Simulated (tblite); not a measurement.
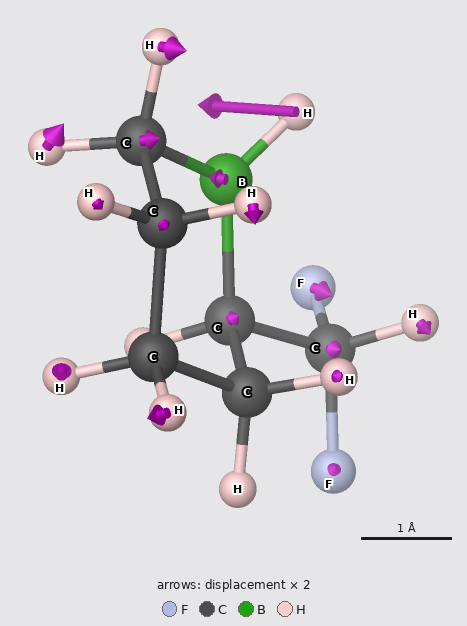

This is a relaxation of C6H11BF2. The starting structure is drawn; purple arrows show the displacements, magnified 2 times. The two geometries are superimposed by the best rigid fit.

Style: ball-and-stick. Shown from a free direction.

These are results of tblite 0.8.0, GFN2-xTB geometry optimisation, gas phase, not measurements. 

Atoms of which element are displaced furthest, and by how much?

Answer. Hydrogen: up to 0.68 Å, against 0.14 Å for fluorine.

What did the optimiser do to the structure, and how much energy did it gain?

Answer. After 83 geometry steps the energy has fallen by 0.212 eV. The atom that moves furthest after the best rigid fit is an H atom (0.68 Å). Largest moves by element: H 0.68 Å, F 0.14 Å, C 0.12 Å, B 0.11 Å. Near-neighbour distances that change, for instance: B–C 1.598 → 1.568 Å, C–F 1.390 → 1.363 Å, C–H 1.127 → 1.101 Å, B–C 1.605 → 1.583 Å. Bond angles that change, for instance: B–C–C 109.9° → 114.8°, B–C–C 109.1° → 113.9°, B–C–H 109.0° → 113.2°. Among other motions, torsion angles change about B–C by about 25°, B–C by about 25°. The run took 0.4 s on 1 thread of Intel(R) Xeon(R) 6975P-C (shared host).
